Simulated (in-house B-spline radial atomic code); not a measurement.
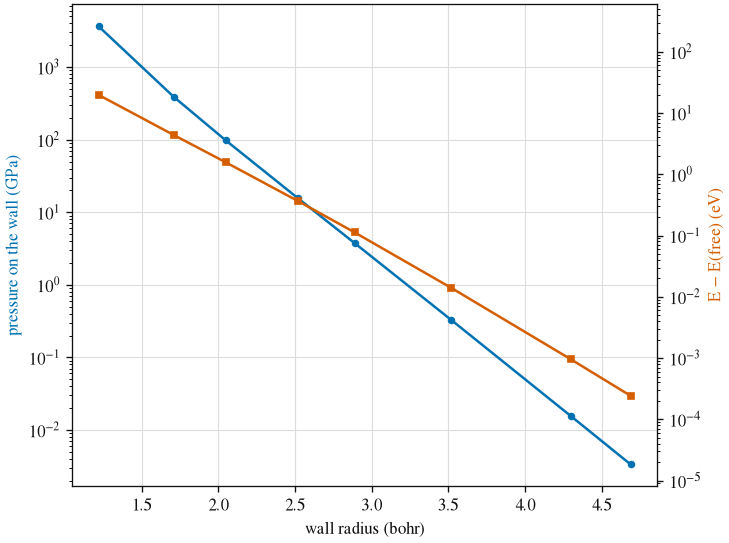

System: the helium ion He⁺, configuration 1s1. It is put inside a hard spherical wall of varying radius. All numbers are computed, not measured: non-relativistic Hartree-Fock, average of configuration, point nucleus, hard spherical wall, basis-set limit (an in-house B-spline radial code). The runs are spin-unpolarised. The plot shows the pressure on the wall (left axis) and the energy above the free species (right axis).

**Read the pressure and the energy cost of confinement.**

The pressure grows from 0.0034 GPa at 4.69 bohr through 3.8 GPa at 2.89 bohr to 3600 GPa at 1.22 bohr, and the energy above the free species from 0.000242 eV through 0.112 eV to 19.8 eV. The pressure is −dE/dV with V = 4πR³/3.

Time and hardware: 11 timed runs behind this needed 0.01 to 0.02 s of wall time each (median 0.01 s), on one thread (processor not recorded).
